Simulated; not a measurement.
## Run report: Ge₂H₇Cl, molecular dynamics (part 1 of 3)

Ge₂H₇Cl, computed with RKS PBE-D4/def2-SVP.

It belongs to a series of runs on one base structure; here: dynamics from the highest image of the converged band. Figures and captions count atoms from 1; the log counts them from 0 in places.

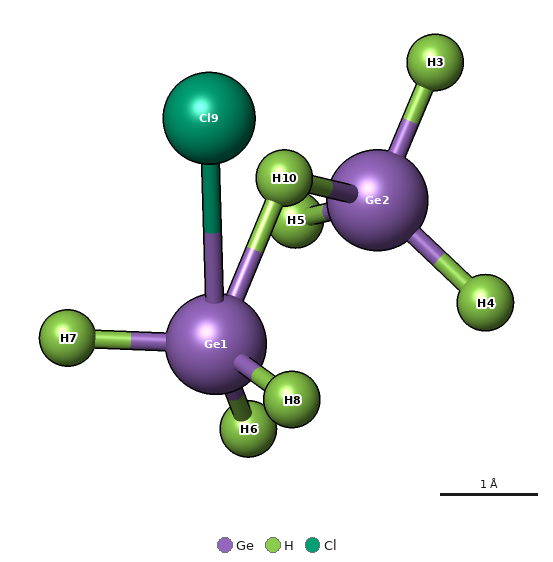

Figure 1. The input geometry (ball-and-stick view, seen at a tilt; atoms are numbered from 1 in the order of the input). Sticks mark near contacts. Bond lengths as drawn: Cl–Ge 2.65 Å and Ge–H 1.54 to 1.88 Å.

**Key numbers**

```csv
quantity,value
outcome,finished
mean temperature over the second half,1383 K
trajectory,"200 steps, 100 fs"
ensemble,nve
temperature in the input,300.0 K
time step,0.5 fs
potential energy (last step),−125631.5256 eV
mean-field energy (last step),−125631.3480 eV
largest force (length of the vector) (last step),3.083 eV/Å
hardware,"4 threads of Arm Neoverse V1, 24 GiB of memory available, shared host"
wall time,3.6 min (CPU time 14 min)
peak memory,0.18 GiB
```

**Notes**

So short a trajectory is not equilibrated.

**Input file**
```yaml
crystal:
  periodic: [false, false, false]
  atoms:
    - { symbol: Ge, position_ang: [-0.281127, 0.058808, 0.020223] }
    - { symbol: Ge, position_ang: [-0.086558, -0.036803, 2.843762] }
    - { symbol: H, position_ang: [-1.107456, -0.244833, 3.995808] }
    - { symbol: H, position_ang: [0.916878, -1.215248, 2.785293] }
    - { symbol: H, position_ang: [0.65735, 1.31111, 3.002869] }
    - { symbol: H, position_ang: [1.222661, 0.294401, 0.428876] }
    - { symbol: H, position_ang: [-0.679069, 1.279, -0.835299] }
    - { symbol: H, position_ang: [-0.377972, -1.355109, -0.583544] }
    - { symbol: Cl, position_ang: [-2.850567, -0.067595, 0.643234] }
    - { symbol: H, position_ang: [-1.34134, -0.023731, 1.570477] }
basis:
  gaussian: { orbitals: def2-SVP }
hamiltonian:
  xc: pbe
  dispersion: d4
md:
  timestep: 0.5
  n_steps: 200
  ensemble: nve
  temperature: 300.0
  initial_velocities: maxwell_boltzmann
  seed: 6446
```

Launched with:
```bash
dft run input.yaml --threads 4 --pin off --max-ram 5120MiB --backend cpu --events-out ev --progress --plain --runs-dir out
```

**The program's output**
```
Engine: dft, aarch64-unknown-linux-gnu
Functional definition: PBE
  parameter kappa = 0.804
  parameter beta = 0.06672455060314922
  exchange = pbe_x(kappa = kappa, mu = beta*pi^2/3)
  correlation = pbe_c(beta = beta)
1303 factors; their error is unknown
mean field evaluation 1: about -125628.7204 eV, gradient 3.3e1 eV
mean field evaluation 2: about -125625.7767 eV, gradient 5.0e1 eV
mean field evaluation 4: about -125630.3444 eV, gradient 2.9e0 eV
mean field evaluation 8: about -125630.2841 eV, gradient 6.8e-2 eV
mean field -125630.28407778 eV, -4616.8277845934 hartree, gradient 4.5e-5 eV, S^2 0.000000; 0 other end points of the search recorded, 0 dependent functions left out
the calculation of the forces begins
reference -125630.28411549 eV, -4616.8277859792 hartree; 44, 44 occupied and 73, 73 virtual orbitals, 1303 factors
md step     0: t =     0.00 fs  T =   300.0 K  F+E_penalty+E_count = -125630.50228136 eV  E_kin = 0.310224 eV  conserved = -125630.19205736 eV  (25 SCF iters)
these checks for a lower state are left out or cut short: starts, cluster_reference, orbital_swaps, neighbouring_geometries, increment
1303 factors; their error is unknown
mean field evaluation 16: about -125630.3616 eV, gradient 7.1e-1 eV
mean field -125630.28243107 eV, -4616.8277240779 hartree, gradient 5.3e-6 eV, S^2 0.000000; 0 other end points of the search recorded, 0 dependent functions left out
the calculation of the forces begins
reference -125630.28246883 eV, -4616.8277254654 hartree; 44, 44 occupied and 73, 73 virtual orbitals, 1303 factors
md step     1: t =     0.50 fs  T =   298.3 K  F+E_penalty+E_count = -125630.50047332 eV  E_kin = 0.308419 eV  conserved = -125630.19205445 eV  (28 SCF iters)
[... from here on the SCF iterations and repeated set-up lines of each step are left out, up to the last step ...]
md step     2: t =     1.00 fs  T =   293.1 K  F+E_penalty+E_count = -125630.49511535 eV  E_kin = 0.303082 eV  conserved = -125630.19203335 eV  (27 SCF iters)
md step     3: t =     1.50 fs  T =   284.9 K  F+E_penalty+E_count = -125630.48657169 eV  E_kin = 0.294576 eV  conserved = -125630.19199592 eV  (28 SCF iters)
md step     4: t =     2.00 fs  T =   274.2 K  F+E_penalty+E_count = -125630.47545913 eV  E_kin = 0.283512 eV  conserved = -125630.19194726 eV  (28 SCF iters)
md step     5: t =     2.50 fs  T =   261.8 K  F+E_penalty+E_count = -125630.46256663 eV  E_kin = 0.270673 eV  conserved = -125630.19189401 eV  (28 SCF iters)
md step     6: t =     3.00 fs  T =   248.4 K  F+E_penalty+E_count = -125630.44875048 eV  E_kin = 0.256907 eV  conserved = -125630.19184359 eV  (28 SCF iters)
md step     7: t =     3.50 fs  T =   235.0 K  F+E_penalty+E_count = -125630.43482094 eV  E_kin = 0.243019 eV  conserved = -125630.19180239 eV  (28 SCF iters)
md step     8: t =     4.00 fs  T =   222.1 K  F+E_penalty+E_count = -125630.42144266 eV  E_kin = 0.229668 eV  conserved = -125630.19177460 eV  (28 SCF iters)
md step     9: t =     4.50 fs  T =   210.1 K  F+E_penalty+E_count = -125630.40906660 eV  E_kin = 0.217305 eV  conserved = -125630.19176185 eV  (29 SCF iters)
md step    10: t =     5.00 fs  T =   199.3 K  F+E_penalty+E_count = -125630.39790355 eV  E_kin = 0.206140 eV  conserved = -125630.19176305 eV  (29 SCF iters)
md step    11: t =     5.50 fs  T =   189.7 K  F+E_penalty+E_count = -125630.38794090 eV  E_kin = 0.196166 eV  conserved = -125630.19177499 eV  (29 SCF iters)
md step    12: t =     6.00 fs  T =   181.0 K  F+E_penalty+E_count = -125630.37899400 eV  E_kin = 0.187201 eV  conserved = -125630.19179266 eV  (29 SCF iters)
md step    13: t =     6.50 fs  T =   173.1 K  F+E_penalty+E_count = -125630.37078004 eV  E_kin = 0.178969 eV  conserved = -125630.19181136 eV  (29 SCF iters)
md step    14: t =     7.00 fs  T =   165.5 K  F+E_penalty+E_count = -125630.36299477 eV  E_kin = 0.171168 eV  conserved = -125630.19182678 eV  (29 SCF iters)
md step    15: t =     7.50 fs  T =   158.2 K  F+E_penalty+E_count = -125630.35538144 eV  E_kin = 0.163546 eV  conserved = -125630.19183572 eV  (29 SCF iters)
md step    16: t =     8.00 fs  T =   150.8 K  F+E_penalty+E_count = -125630.34778198 eV  E_kin = 0.155945 eV  conserved = -125630.19183664 eV  (29 SCF iters)
md step    17: t =     8.50 fs  T =   143.4 K  F+E_penalty+E_count = -125630.34016617 eV  E_kin = 0.148337 eV  conserved = -125630.19182919 eV  (26 SCF iters)
md step    18: t =     9.00 fs  T =   136.2 K  F+E_penalty+E_count = -125630.33264037 eV  E_kin = 0.140827 eV  conserved = -125630.19181366 eV  (29 SCF iters)
md step    19: t =     9.50 fs  T =   129.2 K  F+E_penalty+E_count = -125630.32543967 eV  E_kin = 0.133649 eV  conserved = -125630.19179117 eV  (29 SCF iters)
md step    20: t =    10.00 fs  T =   123.0 K  F+E_penalty+E_count = -125630.31890726 eV  E_kin = 0.127143 eV  conserved = -125630.19176471 eV  (29 SCF iters)
md step    21: t =    10.50 fs  T =   117.7 K  F+E_penalty+E_count = -125630.31345919 eV  E_kin = 0.121723 eV  conserved = -125630.19173605 eV  (29 SCF iters)
md step    22: t =    11.00 fs  T =   114.0 K  F+E_penalty+E_count = -125630.30954795 eV  E_kin = 0.117838 eV  conserved = -125630.19170948 eV  (29 SCF iters)
md step    23: t =    11.50 fs  T =   112.1 K  F+E_penalty+E_count = -125630.30760978 eV  E_kin = 0.115924 eV  conserved = -125630.19168582 eV  (29 SCF iters)
md step    24: t =    12.00 fs  T =   112.5 K  F+E_penalty+E_count = -125630.30802092 eV  E_kin = 0.116352 eV  conserved = -125630.19166921 eV  (28 SCF iters)
md step    25: t =    12.50 fs  T =   115.4 K  F+E_penalty+E_count = -125630.31104252 eV  E_kin = 0.119380 eV  conserved = -125630.19166268 eV  (28 SCF iters)
md step    26: t =    13.00 fs  T =   121.0 K  F+E_penalty+E_count = -125630.31677631 eV  E_kin = 0.125108 eV  conserved = -125630.19166833 eV  (28 SCF iters)
md step    27: t =    13.50 fs  T =   129.0 K  F+E_penalty+E_count = -125630.32513161 eV  E_kin = 0.133446 eV  conserved = -125630.19168532 eV  (28 SCF iters)
md step    28: t =    14.00 fs  T =   139.4 K  F+E_penalty+E_count = -125630.33582095 eV  E_kin = 0.144106 eV  conserved = -125630.19171490 eV  (28 SCF iters)
md step    29: t =    14.50 fs  T =   151.5 K  F+E_penalty+E_count = -125630.34837084 eV  E_kin = 0.156618 eV  conserved = -125630.19175287 eV  (28 SCF iters)
md step    30: t =    15.00 fs  T =   164.8 K  F+E_penalty+E_count = -125630.36217460 eV  E_kin = 0.170380 eV  conserved = -125630.19179502 eV  (28 SCF iters)
md step    31: t =    15.50 fs  T =   178.6 K  F+E_penalty+E_count = -125630.37656367 eV  E_kin = 0.184728 eV  conserved = -125630.19183557 eV  (27 SCF iters)
md step    32: t =    16.00 fs  T =   192.5 K  F+E_penalty+E_count = -125630.39089735 eV  E_kin = 0.199029 eV  conserved = -125630.19186869 eV  (27 SCF iters)
md step    33: t =    16.50 fs  T =   205.8 K  F+E_penalty+E_count = -125630.40465318 eV  E_kin = 0.212763 eV  conserved = -125630.19188995 eV  (27 SCF iters)
md step    34: t =    17.00 fs  T =   218.2 K  F+E_penalty+E_count = -125630.41749984 eV  E_kin = 0.225603 eV  conserved = -125630.19189680 eV  (27 SCF iters)
md step    35: t =    17.50 fs  T =   229.6 K  F+E_penalty+E_count = -125630.42933828 eV  E_kin = 0.237449 eV  conserved = -125630.19188963 eV  (27 SCF iters)
md step    36: t =    18.00 fs  T =   240.2 K  F+E_penalty+E_count = -125630.44029816 eV  E_kin = 0.248426 eV  conserved = -125630.19187236 eV  (27 SCF iters)
md step    37: t =    18.50 fs  T =   250.3 K  F+E_penalty+E_count = -125630.45068316 eV  E_kin = 0.258832 eV  conserved = -125630.19185159 eV  (26 SCF iters)
md step    38: t =    19.00 fs  T =   260.2 K  F+E_penalty+E_count = -125630.46087090 eV  E_kin = 0.269034 eV  conserved = -125630.19183694 eV  (27 SCF iters)
md step    39: t =    19.50 fs  T =   270.1 K  F+E_penalty+E_count = -125630.47117412 eV  E_kin = 0.279336 eV  conserved = -125630.19183814 eV  (27 SCF iters)
md step    40: t =    20.00 fs  T =   280.3 K  F+E_penalty+E_count = -125630.48169070 eV  E_kin = 0.289826 eV  conserved = -125630.19186494 eV  (27 SCF iters)
md step    41: t =    20.50 fs  T =   290.3 K  F+E_penalty+E_count = -125630.49216621 eV  E_kin = 0.300242 eV  conserved = -125630.19192389 eV  (25 SCF iters)
md step    42: t =    21.00 fs  T =   299.7 K  F+E_penalty+E_count = -125630.50191025 eV  E_kin = 0.309897 eV  conserved = -125630.19201368 eV  (25 SCF iters)
md step    43: t =    21.50 fs  T =   307.2 K  F+E_penalty+E_count = -125630.50982066 eV  E_kin = 0.317697 eV  conserved = -125630.19212390 eV  (25 SCF iters)
md step    44: t =    22.00 fs  T =   311.7 K  F+E_penalty+E_count = -125630.51455905 eV  E_kin = 0.322330 eV  conserved = -125630.19222935 eV  (24 SCF iters)
md step    45: t =    22.50 fs  T =   312.0 K  F+E_penalty+E_count = -125630.51492496 eV  E_kin = 0.322631 eV  conserved = -125630.19229387 eV  (25 SCF iters)
md step    46: t =    23.00 fs  T =   307.6 K  F+E_penalty+E_count = -125630.51039746 eV  E_kin = 0.318122 eV  conserved = -125630.19227580 eV  (25 SCF iters)
md step    47: t =    23.50 fs  T =   299.4 K  F+E_penalty+E_count = -125630.50172202 eV  E_kin = 0.309575 eV  conserved = -125630.19214743 eV  (24 SCF iters)
md step    48: t =    24.00 fs  T =   289.5 K  F+E_penalty+E_count = -125630.49126768 eV  E_kin = 0.299348 eV  conserved = -125630.19191927 eV  (25 SCF iters)
md step    49: t =    24.50 fs  T =   281.6 K  F+E_penalty+E_count = -125630.48281266 eV  E_kin = 0.291160 eV  conserved = -125630.19165271 eV  (25 SCF iters)
md step    50: t =    25.00 fs  T =   279.6 K  F+E_penalty+E_count = -125630.48057402 eV  E_kin = 0.289125 eV  conserved = -125630.19144881 eV  (25 SCF iters)
md step    51: t =    25.50 fs  T =   286.5 K  F+E_penalty+E_count = -125630.48770223 eV  E_kin = 0.296303 eV  conserved = -125630.19139889 eV  (24 SCF iters)
md step    52: t =    26.00 fs  T =   303.1 K  F+E_penalty+E_count = -125630.50494538 eV  E_kin = 0.313415 eV  conserved = -125630.19153067 eV  (25 SCF iters)
md step    53: t =    26.50 fs  T =   327.3 K  F+E_penalty+E_count = -125630.53025447 eV  E_kin = 0.338464 eV  conserved = -125630.19179028 eV  (26 SCF iters)
md step    54: t =    27.00 fs  T =   355.4 K  F+E_penalty+E_count = -125630.55959024 eV  E_kin = 0.367516 eV  conserved = -125630.19207457 eV  (26 SCF iters)
md step    55: t =    27.50 fs  T =   383.1 K  F+E_penalty+E_count = -125630.58846386 eV  E_kin = 0.396176 eV  conserved = -125630.19228783 eV  (26 SCF iters)
md step    56: t =    28.00 fs  T =   407.1 K  F+E_penalty+E_count = -125630.61339207 eV  E_kin = 0.421010 eV  conserved = -125630.19238159 eV  (24 SCF iters, 3 dispersion substeps)
md step    57: t =    28.50 fs  T =   425.8 K  F+E_penalty+E_count = -125630.63267856 eV  E_kin = 0.440320 eV  conserved = -125630.19235820 eV  (24 SCF iters, 3 dispersion substeps)
md step    58: t =    29.00 fs  T =   439.2 K  F+E_penalty+E_count = -125630.64643612 eV  E_kin = 0.454184 eV  conserved = -125630.19225172 eV  (26 SCF iters, 3 dispersion substeps)
md step    59: t =    29.50 fs  T =   448.7 K  F+E_penalty+E_count = -125630.65611512 eV  E_kin = 0.464011 eV  conserved = -125630.19210372 eV  (25 SCF iters, 3 dispersion substeps)
md step    60: t =    30.00 fs  T =   456.4 K  F+E_penalty+E_count = -125630.66388266 eV  E_kin = 0.471934 eV  conserved = -125630.19194886 eV  (25 SCF iters, 3 dispersion substeps)
md step    61: t =    30.50 fs  T =   464.4 K  F+E_penalty+E_count = -125630.67208568 eV  E_kin = 0.480277 eV  conserved = -125630.19180897 eV  (25 SCF iters, 3 dispersion substeps)
md step    62: t =    31.00 fs  T =   475.0 K  F+E_penalty+E_count = -125630.68289253 eV  E_kin = 0.491198 eV  conserved = -125630.19169463 eV  (25 SCF iters, 3 dispersion substeps)
md step    63: t =    31.50 fs  T =   489.8 K  F+E_penalty+E_count = -125630.69810274 eV  E_kin = 0.506493 eV  conserved = -125630.19160945 eV  (25 SCF iters, 3 dispersion substeps)
md step    64: t =    32.00 fs  T =   510.1 K  F+E_penalty+E_count = -125630.71906808 eV  E_kin = 0.527513 eV  conserved = -125630.19155488 eV  (25 SCF iters, 3 dispersion substeps)
md step    65: t =    32.50 fs  T =   536.8 K  F+E_penalty+E_count = -125630.74665797 eV  E_kin = 0.555125 eV  conserved = -125630.19153336 eV  (25 SCF iters, 3 dispersion substeps)
md step    66: t =    33.00 fs  T =   570.2 K  F+E_penalty+E_count = -125630.78121256 eV  E_kin = 0.589661 eV  conserved = -125630.19155143 eV  (25 SCF iters, 3 dispersion substeps)
md step    67: t =    33.50 fs  T =   610.0 K  F+E_penalty+E_count = -125630.82244280 eV  E_kin = 0.630822 eV  conserved = -125630.19162073 eV  (25 SCF iters, 3 dispersion substeps)
md step    68: t =    34.00 fs  T =   655.2 K  F+E_penalty+E_count = -125630.86926541 eV  E_kin = 0.677509 eV  conserved = -125630.19175656 eV  (25 SCF iters, 3 dispersion substeps)
md step    69: t =    34.50 fs  T =   703.7 K  F+E_penalty+E_count = -125630.91960298 eV  E_kin = 0.727632 eV  conserved = -125630.19197094 eV  (25 SCF iters, 3 dispersion substeps)
md step    70: t =    35.00 fs  T =   752.3 K  F+E_penalty+E_count = -125630.97024791 eV  E_kin = 0.777986 eV  conserved = -125630.19226176 eV  (24 SCF iters, 3 dispersion substeps)
md step    71: t =    35.50 fs  T =   797.2 K  F+E_penalty+E_count = -125631.01696496 eV  E_kin = 0.824369 eV  conserved = -125630.19259580 eV  (24 SCF iters, 3 dispersion substeps)
md step    72: t =    36.00 fs  T =   833.8 K  F+E_penalty+E_count = -125631.05507490 eV  E_kin = 0.862182 eV  conserved = -125630.19289302 eV  (24 SCF iters, 3 dispersion substeps)
md step    73: t =    36.50 fs  T =   858.4 K  F+E_penalty+E_count = -125631.08071838 eV  E_kin = 0.887689 eV  conserved = -125630.19302984 eV  (24 SCF iters, 3 dispersion substeps)
md step    74: t =    37.00 fs  T =   870.2 K  F+E_penalty+E_count = -125631.09270897 eV  E_kin = 0.899829 eV  conserved = -125630.19287963 eV  (24 SCF iters, 3 dispersion substeps)
md step    75: t =    37.50 fs  T =   872.2 K  F+E_penalty+E_count = -125631.09429914 eV  E_kin = 0.901894 eV  conserved = -125630.19240467 eV  (24 SCF iters, 3 dispersion substeps)
md step    76: t =    38.00 fs  T =   872.1 K  F+E_penalty+E_count = -125631.09351712 eV  E_kin = 0.901770 eV  conserved = -125630.19174755 eV  (24 SCF iters, 3 dispersion substeps)
md step    77: t =    38.50 fs  T =   879.6 K  F+E_penalty+E_count = -125631.10081959 eV  E_kin = 0.909596 eV  conserved = -125630.19122322 eV  (24 SCF iters, 3 dispersion substeps)
md step    78: t =    39.00 fs  T =   902.5 K  F+E_penalty+E_count = -125631.12434754 eV  E_kin = 0.933209 eV  conserved = -125630.19113810 eV  (24 SCF iters, 3 dispersion substeps)
md step    79: t =    39.50 fs  T =   941.8 K  F+E_penalty+E_count = -125631.16542620 eV  E_kin = 0.973864 eV  conserved = -125630.19156177 eV  (24 SCF iters, 3 dispersion substeps)
md step    80: t =    40.00 fs  T =   991.5 K  F+E_penalty+E_count = -125631.21757259 eV  E_kin = 1.025307 eV  conserved = -125630.19226572 eV  (24 SCF iters, 3 dispersion substeps)
md step    81: t =    40.50 fs  T =  1041.4 K  F+E_penalty+E_count = -125631.26984098 eV  E_kin = 1.076939 eV  conserved = -125630.19290222 eV  (24 SCF iters, 3 dispersion substeps)
md step    82: t =    41.00 fs  T =  1081.9 K  F+E_penalty+E_count = -125631.31200977 eV  E_kin = 1.118779 eV  conserved = -125630.19323125 eV  (24 SCF iters, 3 dispersion substeps)
md step    83: t =    41.50 fs  T =  1107.4 K  F+E_penalty+E_count = -125631.33832149 eV  E_kin = 1.145111 eV  conserved = -125630.19321003 eV  (24 SCF iters, 3 dispersion substeps)
md step    84: t =    42.00 fs  T =  1117.3 K  F+E_penalty+E_count = -125631.34836011 eV  E_kin = 1.155425 eV  conserved = -125630.19293489 eV  (24 SCF iters, 3 dispersion substeps)
md step    85: t =    42.50 fs  T =  1115.2 K  F+E_penalty+E_count = -125631.34577300 eV  E_kin = 1.153231 eV  conserved = -125630.19254203 eV  (24 SCF iters, 3 dispersion substeps)
md step    86: t =    43.00 fs  T =  1106.4 K  F+E_penalty+E_count = -125631.33625817 eV  E_kin = 1.144114 eV  conserved = -125630.19214377 eV  (24 SCF iters, 3 dispersion substeps)
md step    87: t =    43.50 fs  T =  1096.6 K  F+E_penalty+E_count = -125631.32581798 eV  E_kin = 1.134009 eV  conserved = -125630.19180907 eV  (24 SCF iters, 3 dispersion substeps)
```
